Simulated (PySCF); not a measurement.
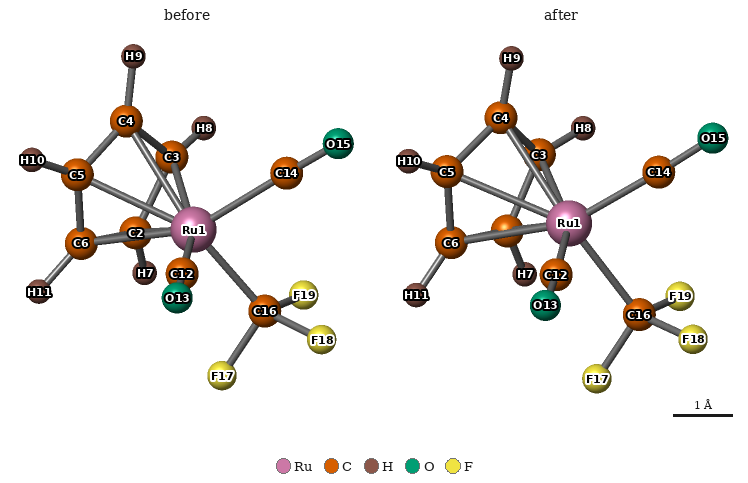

The structure of C8H5F3O2Ru before (left) and after (right) a relaxation, at one scale.

A ball-and-stick model, seen from a free direction.

The start comes from GFN2-xTB. Its atoms were then displaced at random by about 0.03 Å.

Level of theory: PBE0-D3(BJ)/def2-SVP geometry optimisation, gas phase (PySCF 2.14.0, density-fitted response routines). 

**Summarise the run.**

O13 moves most after the best rigid fit: 0.17 Å. Largest moves by element: O 0.17 Å, H 0.13 Å, C 0.12 Å, Ru 0.11 Å, F 0.08 Å. Among the contacts that change: C3–C4 1.561 → 1.438 Å, Ru1–C16 1.947 → 2.058 Å, C3–H8 0.984 → 1.088 Å, Ru1–C6 2.151 → 2.254 Å. Among the angles between lasting bonds that change: Ru1–C3–H8 136.9° → 123.5°, Ru1–C4–H9 134.7° → 123.3°, C3–C4–H9 116.5° → 125.9°. Over 13 geometry steps the energy falls by 39.1 kcal/mol.

Cost: the PBE0-D3(BJ)/def2-SVP geometry optimisation behind this (19 atoms in its input) took 3.2 min (wall time) on 2 threads of AMD EPYC 9R45, with a peak memory of 1.8 GiB. The host was shared with other jobs, which can slow a run.
